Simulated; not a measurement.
**TaPtBr6: a trial structure relaxed**

The task: take a trial cell of TaPtBr6 to zero force and stress.

Program: an electronic-structure code. Level of theory: DFT PBE, scalar-relativistic, plane waves, PAW. These are calculated values, not measurements.

**1. The starting structure**

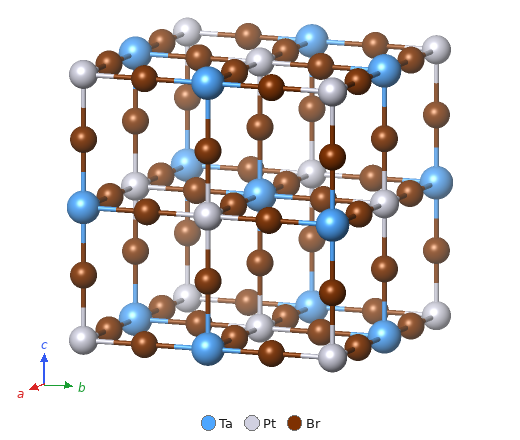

The starting structure, seen slightly off an axis (tantalum blue, platinum light grey, bromine brown). Atoms on the faces are drawn again on the opposite ones. The cell drawn here is the conventional one.

Coordinates:

```cif
data_structure
_symmetry_space_group_name_H-M 'Fm-3m'
_symmetry_Int_Tables_number 225
_cell_length_a 10.6422
_cell_length_b 10.6422
_cell_length_c 10.6422
_cell_angle_alpha 90.000
_cell_angle_beta 90.000
_cell_angle_gamma 90.000
_cell_volume 1205.29
loop_
_atom_site_label
_atom_site_type_symbol
_atom_site_symmetry_multiplicity
_atom_site_Wyckoff_symbol
_atom_site_fract_x
_atom_site_fract_y
_atom_site_fract_z
_atom_site_occupancy
Ta1 Ta 4 b 0.50000 0.00000 0.00000 1
Pt1 Pt 4 a 0.00000 0.00000 0.00000 1
Br1 Br 24 e 0.50000 0.00000 0.74491 1
```

The cell is invented: species swapped into a database cell of HfVF6 (Fm-3m, No. 225), with Pt on the Hf sites, Ta on the V sites and Br on the F sites. The dimensions are guesses.

**2. Probe: one point on a coarse mesh**

File input.yaml:

```yaml
crystal:
  lattice:
    - [0.0, 5.321083, 5.321083]
    - [5.321083, 0.0, 5.321083]
    - [5.321083, 5.321083, 0.0]
  atoms:
    - { symbol: Ta, position: [0.5, 0.5, 0.5] }
    - { symbol: Pt, position: [0.0, 0.0, 0.0] }
    - { symbol: Br, position: [0.24491, 0.24491, 0.75509] }
    - { symbol: Br, position: [0.75509, 0.75509, 0.24491] }
    - { symbol: Br, position: [0.75509, 0.24491, 0.24491] }
    - { symbol: Br, position: [0.24491, 0.75509, 0.75509] }
    - { symbol: Br, position: [0.24491, 0.75509, 0.24491] }
    - { symbol: Br, position: [0.75509, 0.24491, 0.75509] }
basis:
  ecutwfc: 420
kpoints:
  mp_grid: { grid: [4, 4, 4] }
hamiltonian:
  xc: pbe
scf:
  occupations: { method: gaussian, width: 0.1 }
  lower_state_search: "off"
output:
  forces: true
  stress: true
  eigenvalues: true
```

On the command line:

```
$ dft run input.yaml --threads 1 --pin off --max-ram 2048MiB --backend cpu --events-out ev --progress --plain --runs-dir out
```

The log of the run (excerpt; [...] marks lines left out):

```text
[...]
SCF converged after 8 iterations
Free energy (F): -39156.658848 eV
[...]
E sigma→0 (E₀):  -39156.642204 eV
Entropy (-TS):   -0.033289 eV (-4.161 meV/atom)
Fermi energy:    2.520237 eV
[...]
--- Forces (eV/Å), atoms counted from 1 ---
  atom   1  Ta     0.00000000    -0.00000000    -0.00000000
  atom   2  Pt     0.00000000    -0.00000000     0.00000000
  atom   3  Br    -0.00000000     0.00000000     1.62925228
  atom   4  Br     0.00000000     0.00000000    -1.62925228
  atom   5  Br     1.62925228     0.00000000    -0.00000000
  atom   6  Br    -1.62925228    -0.00000000    -0.00000000
  atom   7  Br     0.00000000     1.62925228    -0.00000000
  atom   8  Br     0.00000000    -1.62925228     0.00000000
[...]
--- Stress (GPa, compression-positive) ---
       -2.676833      -0.000000      -0.000000
       -0.000000      -2.676833       0.000000
        0.000000       0.000000      -2.676833
  P = ⅓ Tr σ = -2.6768 GPa (-26.768 kbar)
--- Band table (eV; the first three rows and the last of 8) ---
[...]
```

It took 5.5 s on 1 thread of AMD EPYC 7B13 (Zen 3), shared host; peak memory 0.62 GiB.

The probe gives pressure -2.7 GPa, largest force 1.63 eV/Å, gap on this mesh none (metal). A guess like this is first relaxed loosely on the coarse mesh.

**3. Spin check on a coarse mesh**

Edit input.yaml of step 2 so:

```diff
@@ -6,4 +6,4 @@
   atoms:
-    - { symbol: Ta, position: [0.5, 0.5, 0.5] }
-    - { symbol: Pt, position: [0.0, 0.0, 0.0] }
+    - { symbol: Ta, position: [0.5, 0.5, 0.5], spin: 1.0 }
+    - { symbol: Pt, position: [0.0, 0.0, 0.0], spin: 1.0 }
     - { symbol: Br, position: [0.24491, 0.24491, 0.75509] }
@@ -27 +27,4 @@
   eigenvalues: true
+  populations: true
+magnetization:
+  spin_polarized: true
```

On the command line:

```
$ dft run input.yaml --threads 1 --pin off --max-ram 2048MiB --backend cpu --events-out ev --progress --plain --runs-dir out
```

The log of the run (excerpt; [...] marks lines left out):

```text
[...]
SCF converged after 18 iterations
Magnetization: 0.2661 μB (36.6330 up, 36.3670 down)
Absolute magnetization: 0.2700 μB (∫|ρ↑−ρ↓|, with the PAW one-centre terms)
Spin contamination: 0.0003 ħ² per cell (⟨S²⟩ above its minimum at these occupations)
[...]
Free energy (F): -39156.659293 eV
[...]
E sigma→0 (E₀):  -39156.644614 eV
Entropy (-TS):   -0.029358 eV (-3.670 meV/atom)
Fermi energy:    2.531340 eV
[...]
  P = ⅓ Tr σ = -2.6755 GPa (-26.755 kbar)
--- Band table (eV; the first three rows and the last of 16) ---
[...]
--- Löwdin populations: 8 sites ---
  site symbol       q [e]    m [muB]
     0     Ta     12.1114     0.0536
     1     Pt     17.5976     0.1353
     2     Br      7.1576     0.0117
     3     Br      7.1576     0.0117
     4     Br      7.1576     0.0117
     5     Br      7.1576     0.0117
     6     Br      7.1576     0.0117
     7     Br      7.1576     0.0117
  spilling = 0.004729 (of n_electrons = 73.000000)
```

It took 20 s on 1 thread of AMD EPYC 7B13 (Zen 3), shared host; peak memory 0.74 GiB.

Site by site:

```csv
atom,moment in the atom's sphere (μB),Löwdin electrons
Ta1,0.04,12.11
Pt2,0.13,17.60
Br3,0.01,7.16
Br4,0.01,7.16
Br5,0.01,7.16
Br6,0.01,7.16
Br7,0.01,7.16
Br8,0.01,7.16
```

The Löwdin counts miss 0.35 of the 73 electrons, which the atomic orbitals do not span, so they are no charges.

The same cell is solved with trial moments on Pt and Ta. The largest site moment that stays is 0.13 μB and the cell's total 0.27 μB. The workflow keeps spin only above 0.25 μB on a site, so the next run goes without spin.

(Part 1 of 4 ends here.)
